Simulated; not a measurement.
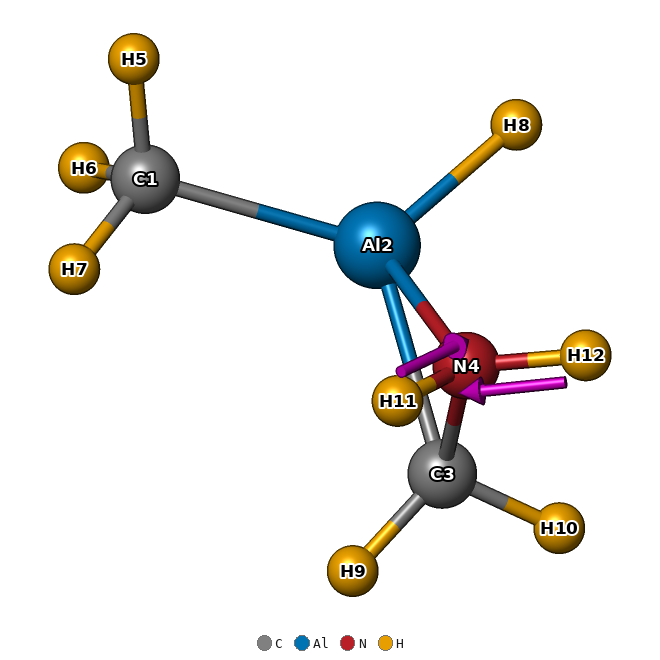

The arrows show one normal mode. Harmonic vibrations computed with RKS PBE0-D4/def2-TZVP at a stationary point of the same level.

What kind of motion is it?

Answer. Mostly in-phase stretching of 2 N–H bonds.

At what wavenumber does it lie?

Answer. 3547 cm⁻¹; it is mode 29 of 30 counted from the lowest.

Cost: the PBE0-D4/def2-TZVP vibrational analysis behind this (12 atoms in its input) needed 3.3 min of wall time on 2 threads of Intel Xeon Platinum 8223CL. The host was shared with other jobs. The program was a development build.
